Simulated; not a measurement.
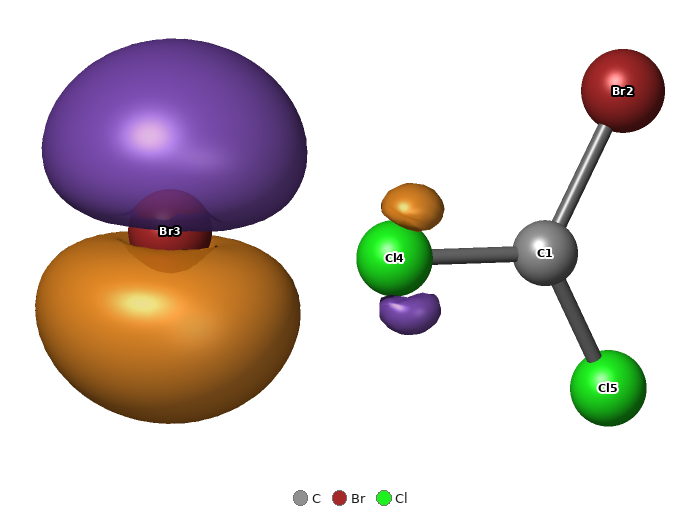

Figure 1: CBr$_{2}$Cl$_{2}$. The HOMO−1 at ±0.1 Å⁻³ᐟ² (orange and purple are the two phases), seen across its widest extent.

Geometry: r2SCAN-D4/def2-SVP.

Method: isolated molecule in a Gaussian basis; Kohn-Sham density functional theory, functional PBE0.

```xyz
5

C    -0.6424   -0.7522   -0.0186
Br   -1.5042   -0.7159    1.6330
Br    2.0057    2.0783   -0.1330
Cl   -0.1581    0.6576   -0.7187
Cl    0.0803   -2.2193   -0.4923
```

**What is the character of this orbital?**

By Hirshfeld shares it lies mainly on Br3 (about 95 %); largely a lone pair of Br3. Its energy is −7.25 eV.

Time and hardware: the run behind this (5 atoms in its input) took 19 s (wall time) on 2 threads of Arm Neoverse V2. The host was shared, so the time is rough. The program was a development build.
